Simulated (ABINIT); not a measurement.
# TaO: positron calculation (part 1 of 2)

The run: positron calculation of TaO (2 atoms in the cell). Method and program: Kohn-Sham DFT of a periodic cell, RPBE, JTH PAW PBE v2.0, no spin polarisation (ABINIT 10.8.3).

The structure was built on a prototype by a generator; it need not be a known phase.

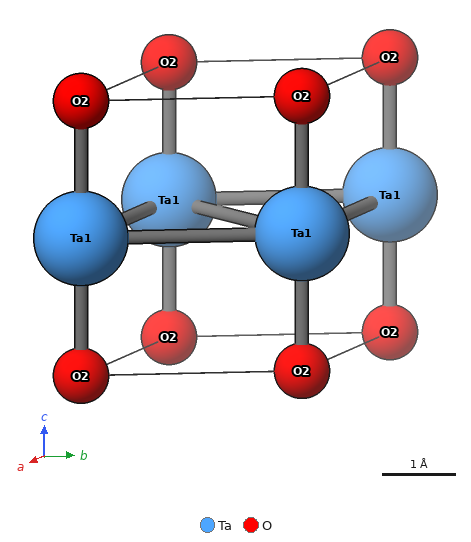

*The input geometry (ball-and-stick view of the cell of the calculation, seen slightly off an axis; atoms are numbered from 1 in the order of the input). An atom can appear more than once, as a periodic image.*

Near neighbours in the periodic cell (some may lie outside the picture): Ta has 2 O at 1.93 Å and 6 Ta at 3.07 Å; O has 2 Ta at 1.93 Å.

Input:
```
# Datasets
ndtset 2

# Pseudopotentials
pp_dirpath "./"
pseudos "Ta.GGA_PBE-JTH.xml, O.GGA_PBE-JTH.xml"

# Structure
acell 3*1.0
rprim
     5.7941081680     0.0000000000     0.0000000000
    -2.8970635326     5.0178464705     0.0000000000
     0.0000000000     0.0000000000     7.2849320050
ntypat 2
znucl 73 8
natom 2
typat 1 2
xred
            0.0            0.0            1/2
            0.0            0.0            0.0

# Plane-wave basis
ecut 19.0
pawecutdg 38.0
pawovlp 30

# Exchange and correlation
ixc 15

# SCF cycle
nstep 80

# Output
iomode 3
prteig 0
prtebands 0
prtwf 0

# Dataset 1: electrons
kptopt1 1
ngkpt1 7 7 5
nshiftk1 1
shiftk1 0.0 0.0 0.0
nband1 14
occopt1 3
tsmear1 0.05 eV
tolvrs1 1.0e-10
prtden1 1

# Dataset 2: positron in the electrons' density
positron2 1
ixcpositron2 3
getden2 1
kptopt2 0
nkpt2 1
kpt2 0.0 0.0 0.0
nband2 1
occopt2 2
occ2 1.0
posocc2 1.0
toldfe2 1.0e-7
nline2 10
nnsclo2 2
optforces2 0
optstress2 0
prtden2 0
```

Command:
```bash
abinit run.abi > log 2>&1
```

Output:
```
.Version 10.8.3 of ABINIT
 DATASET    1 : space group P6/m m m (#191); Bravais hP (primitive hexag.)
================================================================================
 Values of the parameters that define the memory need for DATASET  1.
     intxc =       0    ionmov =       0      iscf =      17    lmnmax =      18
     lnmax =       6     mgfft =      30  mpssoang =       3    mqgrid =    3001
     natom =       2  nloc_mem =       2    nspden =       1   nspinor =       1
    nsppol =       1      nsym =      24    n1xccc =       1    ntypat =       2
    occopt =       3   xclevel =       2
       mpw =         850          nfft =       17280          nkpt =          24
 PAW method is used; the additional fine FFT grid is defined by:
   mgfftf=        45    nfftf =     58320
================================================================================
================================================================================

 DATASET    2 : space group P6/m m m (#191); Bravais hP (primitive hexag.)
================================================================================
 Values of the parameters that define the memory need for DATASET  2.
     intxc =       0    ionmov =       0      iscf =      17    lmnmax =      18
     lnmax =       6     mgfft =      30  mpssoang =       3    mqgrid =    3001
     natom =       2  nloc_mem =       2    nspden =       1   nspinor =       1
    nsppol =       1      nsym =      24    n1xccc =       1    ntypat =       2
    occopt =       2   xclevel =       2
       mpw =         422          nfft =       17280          nkpt =           1
 PAW method is used; the additional fine FFT grid is defined by:
   mgfftf=        45    nfftf =     58320
================================================================================
================================================================================

--------------------------------------------------------------------------------
------------- Echo of variables that govern the present computation ------------
--------------------------------------------------------------------------------
 -outvars: echo values of preprocessed input variables --------
            acell      5.7941112250E+00  5.7941112250E+00  7.2849320050E+00 Bohr
              amu      1.80947900E+02  1.59994000E+01
             ecut      1.90000000E+01 Hartree
           getden1          0
           getden2          1
              ixc          15
      ixcpositron1          1
      ixcpositron2          3
           jdtset        1    2
           kptopt1          1
           kptopt2          0
         kptrlatt        7    0    0      0    7    0      0    0    5
          kptrlen1     3.64246600E+01
          kptrlen2     3.00000000E+01
            natom           2
            nband1         14
            nband2          1
           ndtset           2
            ngfft          24      24      30
          ngfftdg          36      36      45
             nkpt1         24
             nkpt2          1
            nline1          4
            nline2         10
           nnsclo1          0
           nnsclo2          2
            nstep          80
             nsym          24
           ntypat           2
           occopt1          3
           occopt2          2
        optforces1          2
        optforces2          0
        optstress1          1
        optstress2          0
        pawecutdg      3.80000000E+01 Hartree
          pawovlp      3.0000000000E+01
         positron1          0
         positron2          1
           prtden1          1
           prtden2          0
        prtebands           0
           prteig           0
            prtwf           0
            rprim      1.0000000000E+00  0.0000000000E+00  0.0000000000E+00
                      -5.0000000000E-01  8.6602540378E-01  0.0000000000E+00
                       0.0000000000E+00  0.0000000000E+00  1.0000000000E+00
           shiftk1     0.00000000E+00  0.00000000E+00  0.00000000E+00
           shiftk2     5.00000000E-01  5.00000000E-01  5.00000000E-01
          spgroup         191
           toldfe1     0.00000000E+00 Hartree
           toldfe2     1.00000000E-07 Hartree
           tolvrs1     1.00000000E-10
           tolvrs2     0.00000000E+00
           tsmear1     1.83746611E-03 Hartree
           tsmear2     1.00000000E-02 Hartree
            typat      1  2
           useylm           1
           xangst      0.0000000000E+00  0.0000000000E+00  1.9275099987E+00
                       0.0000000000E+00  0.0000000000E+00  0.0000000000E+00
            xcart      0.0000000000E+00  0.0000000000E+00  3.6424660025E+00
                       0.0000000000E+00  0.0000000000E+00  0.0000000000E+00
             xred      0.0000000000E+00  0.0000000000E+00  5.0000000000E-01
                       0.0000000000E+00  0.0000000000E+00  0.0000000000E+00
            znucl       73.00000    8.00000

================================================================================

 chkinp: Checking input parameters for consistency, jdtset=   1.

 chkinp: Checking input parameters for consistency, jdtset=   2.

================================================================================
== DATASET  1 ==================================================================

--- !DatasetInfo
iteration_state: {dtset: 1, }
dimensions: {natom: 2, nkpt: 24, mband: 14, nsppol: 1, nspinor: 1, nspden: 1, mpw: 850, }
cutoff_energies: {ecut:  19.0, pawecutdg:  38.0, }
electrons: {nelect:   1.90000000E+01, charge:   0.00000000E+00, occopt:   3.00000000E+00, tsmear:   1.83746611E-03, }
meta: {optdriver: 0, ionmov: 0, optcell: 0, iscf: 17, paral_kgb: 0, }
...

 Exchange-correlation functional for the present dataset will be:
  GGA: RPBE functional - ixc=15
  Hammer, L. B. Hansen, and J. K. Norskov, PRB 59, 7413 (1999)

 Real(R)+Recip(G) space primitive vectors, cartesian coordinates (Bohr,Bohr^-1):
 R(1)=  5.7941112  0.0000000  0.0000000  G(1)=  0.1725890  0.0996443  0.0000000
 R(2)= -2.8970556  5.0178475  0.0000000  G(2)=  0.0000000  0.1992886  0.0000000
 R(3)=  0.0000000  0.0000000  7.2849320  G(3)=  0.0000000  0.0000000  0.1372696
 Unit cell volume ucvol=  2.1180187E+02 bohr^3
 Angles (23,13,12)=  9.00000000E+01  9.00000000E+01  1.20000000E+02 degrees

 Coarse grid specifications (used for wave-functions):

 getcut: wavevector=  0.0000  0.0000  0.0000  ngfft=  24  24  30
         ecut(hartree)=     19.000   => boxcut(ratio)=   2.09872

 Fine grid specifications (used for densities):

 getcut: wavevector=  0.0000  0.0000  0.0000  ngfft=  36  36  45
         ecut(hartree)=     38.000   => boxcut(ratio)=   2.17656

--- Pseudopotential description ------------------------------------------------
- pspini: atom type   1  psp file is ./Ta.GGA_PBE-JTH.xml
 Pseudopotential format is: paw10
 basis_size (lnmax)=  6 (lmn_size= 18), orbitals=   0   0   1   1   2   2
 Spheres core radius: rc_sph= 2.41973345
 Shapefunction is SIN type: shapef(r)=[sin(pi*r/rshp)/(pi*r/rshp)]**2
 Radius for shape functions =  2.11065461
 Compensation charge density is not taken into account in XC energy/potential

- pspini: atom type   2  psp file is ./O.GGA_PBE-JTH.xml
 Pseudopotential format is: paw10
 basis_size (lnmax)=  4 (lmn_size=  8), orbitals=   0   0   1   1
 Spheres core radius: rc_sph= 1.41465230
 Shapefunction is SIN type: shapef(r)=[sin(pi*r/rshp)/(pi*r/rshp)]**2
 Radius for shape functions =  1.20231231
 Compensation charge density is not taken into account in XC energy/potential

   1.54851966E+03                                ecore*ucvol(ha*bohr**3)
--------------------------------------------------------------------------------

================================================================================

--- !BeginCycle
iteration_state: {dtset: 1, }
solver: {iscf: 17, nstep: 80, nline: 4, wfoptalg: 10, }
tolerances: {tolvrs: 1.00E-10, }
...

     iter   Etot(hartree)      deltaE(h)  residm     nres2
 ETOT  1  -73.817136521784    -7.382E+01 5.379E+00 3.318E+00
 ETOT  2  -75.068118725913    -1.251E+00 4.460E-02 1.066E+01
 ETOT  3  -75.065615288602     2.503E-03 4.652E-03 9.671E+00
 ETOT  4  -75.036914956350     2.870E-02 1.052E-02 2.433E-01
 ETOT  5  -75.039613155007    -2.698E-03 8.379E-04 5.290E-02
 ETOT  6  -75.039523930143     8.922E-05 6.640E-04 1.094E-02
 ETOT  7  -75.039524002526    -7.238E-08 9.329E-04 7.190E-03
 ETOT  8  -75.039517897622     6.105E-06 6.975E-04 7.623E-04
 ETOT  9  -75.039518215120    -3.175E-07 6.934E-04 3.651E-04
 ETOT 10  -75.039517310395     9.047E-07 4.028E-04 5.677E-06
 ETOT 11  -75.039517364312    -5.392E-08 3.599E-04 6.284E-06
 ETOT 12  -75.039517355088     9.224E-09 1.905E-04 3.123E-06
 ETOT 13  -75.039517351253     3.835E-09 1.822E-04 6.700E-07
 ETOT 14  -75.039517351456    -2.024E-10 9.838E-05 3.860E-08
 ETOT 15  -75.039517351619    -1.633E-10 9.751E-05 1.248E-09
 ETOT 16  -75.039517351634    -1.435E-11 5.311E-05 9.814E-10
 ETOT 17  -75.039517351665    -3.168E-11 5.263E-05 9.535E-12

 At SCF step   17       nres2   =  9.53E-12 < tolvrs=  1.00E-10 =>converged.

 Cartesian components of stress tensor (hartree/bohr^3)
  sigma(1 1)= -1.22465263E-04  sigma(3 2)=  0.00000000E+00
  sigma(2 2)= -1.22465263E-04  sigma(3 1)=  0.00000000E+00
  sigma(3 3)= -2.34759967E-04  sigma(2 1)=  0.00000000E+00

--- !ResultsGS
iteration_state: {dtset: 1, }
comment   : Summary of ground state results
lattice_vectors:
- [  5.7941112,   0.0000000,   0.0000000, ]
- [ -2.8970556,   5.0178475,   0.0000000, ]
- [  0.0000000,   0.0000000,   7.2849320, ]
lattice_lengths: [   5.79411,    5.79411,    7.28493, ]
lattice_angles: [ 90.000,  90.000, 120.000, ] # degrees, (23, 13, 12)
lattice_volume:   2.1180187E+02
convergence: {deltae: -3.168E-11, res2:  9.535E-12, residm:  5.263E-05, diffor: null, }
etotal    :  -7.50395174E+01
entropy   :   0.00000000E+00
fermie    :   4.89385458E-02
cartesian_stress_tensor: # hartree/bohr^3
- [ -1.22465263E-04,   0.00000000E+00,   0.00000000E+00, ]
- [  0.00000000E+00,  -1.22465263E-04,   0.00000000E+00, ]
- [  0.00000000E+00,   0.00000000E+00,  -2.34759967E-04, ]
pressure_GPa:   4.7043E+00
xred      :
- [  0.0000E+00,   0.0000E+00,   5.0000E-01, Ta]
- [  0.0000E+00,   0.0000E+00,   0.0000E+00,  O]
cartesian_forces: # hartree/bohr
- [ -0.00000000E+00,  -0.00000000E+00,  -0.00000000E+00, ]
- [ -0.00000000E+00,  -0.00000000E+00,  -0.00000000E+00, ]
force_length_stats: {min:   0.00000000E+00, max:   0.00000000E+00, mean:   0.00000000E+00, }
...

 Integrated electronic density in atomic spheres:
 ------------------------------------------------
 Atom  Sphere_radius  Integrated_density
    1        2.41973         10.62397965
    2        1.41465          4.60310204

================================================================================

 ----iterations are completed or convergence reached----

 Mean square residual over all n,k,spin=   15.836E-08; max=  52.633E-06
 reduced coordinates (array xred) for    2 atoms
       0.000000000000      0.000000000000      0.500000000000
       0.000000000000      0.000000000000      0.000000000000
 rms dE/dt=  0.0000E+00; max dE/dt=  0.0000E+00; dE/dt below (all hartree)
    1       0.000000000000      0.000000000000      0.000000000000
    2       0.000000000000      0.000000000000      0.000000000000

 cartesian coordinates (angstrom) at end:
    1      0.00000000000000     0.00000000000000     1.92750999870430
    2      0.00000000000000     0.00000000000000     0.00000000000000

 cartesian forces (hartree/bohr) at end:
    1     -0.00000000000000    -0.00000000000000    -0.00000000000000
    2     -0.00000000000000    -0.00000000000000    -0.00000000000000
 frms,max,avg= 0.0000000E+00 0.0000000E+00   0.000E+00  0.000E+00  0.000E+00 h/b
```

A run of the ABINIT calculation behind this (2 atoms in its input) needed 14 s of wall time on one thread of Arm Neoverse V1. The host was shared, so the time is rough.
